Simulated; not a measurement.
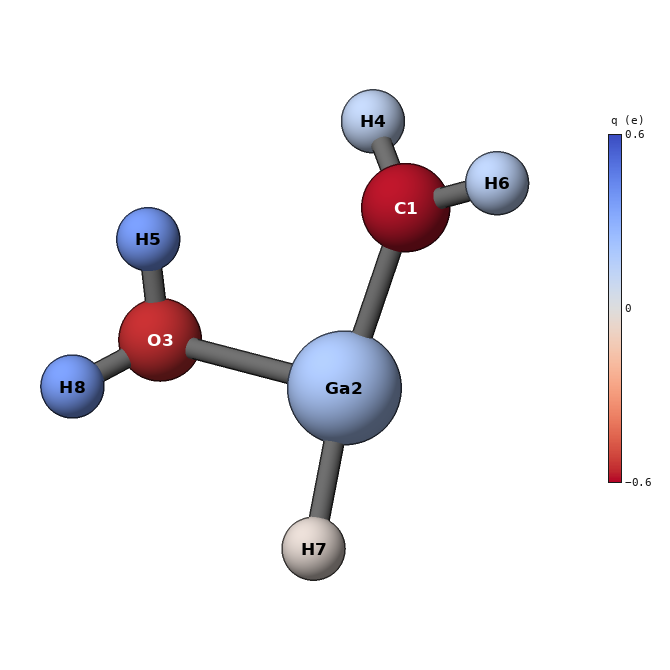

Atoms are coloured by their Mulliken charges. The computed structure is the end point of a PBE0-D4/def2-TZVP optimisation. No frequency run is at hand to confirm it as a minimum. Level of theory: RKS PBE0-D4/def2-TZVP.

**Which atom carries the highest charge (most positive or least negative)?**

H5 (0.37 e).

**And the lowest?**

C1 (−0.58 e).

Give the Mulliken charges atom by atom.

```json
{"atom": "C1", "value (e)": "−0.58"}
{"atom": "Ga2", "value (e)": "0.18"}
{"atom": "O3", "value (e)": "−0.55"}
{"atom": "H4", "value (e)": "0.12"}
{"atom": "H5", "value (e)": "0.37"}
{"atom": "H6", "value (e)": "0.13"}
{"atom": "H7", "value (e)": "−0.03"}
{"atom": "H8", "value (e)": "0.36"}
```

Mulliken values depend strongly on the basis set and can even reverse the polarity of a bond.

A run of the PBE0-D4/def2-TZVP calculation behind this (8 atoms in its input) took 3.2 min of wall time on 2 threads of Intel Xeon Platinum 8259CL. The host was shared with other jobs. The program was a development build.
